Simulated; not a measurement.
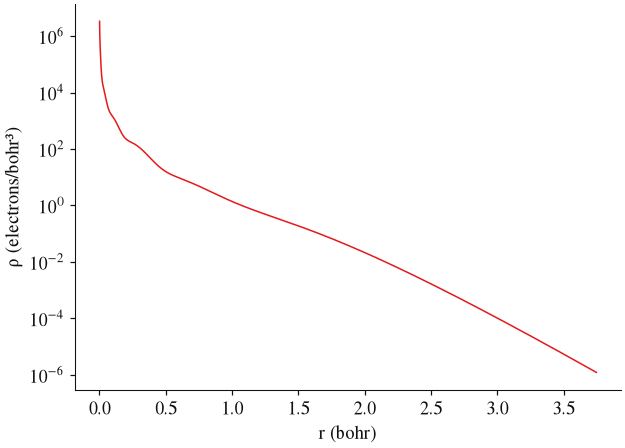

System: the Am¹²⁺ ion, configuration [Xe] 4f14 5d10 6s2 6p3 (open shells shared over both j by 2j + 1). Theory: Dirac Kohn-Sham, LDA (Slater exchange, Perdew-Wang correlation), spin-unpolarised, spherical densities, finite nucleus (computed with the in-house radial solver).

The plot shows the electron density ρ(r) on a logarithmic scale.

### Read the plot.

The density falls from 3.3×10⁶ electrons/bohr³ at the inner end (r = 0.00053 bohr) to 0.001 at r = 2.59 bohr, a common measure of the size of an atom or ion. The steps in the slope mark the shells; the radial density has its minima at 0.017, 0.071 and 0.20 bohr.

The run behind this took 0.2 s of wall time on one thread (processor not recorded).
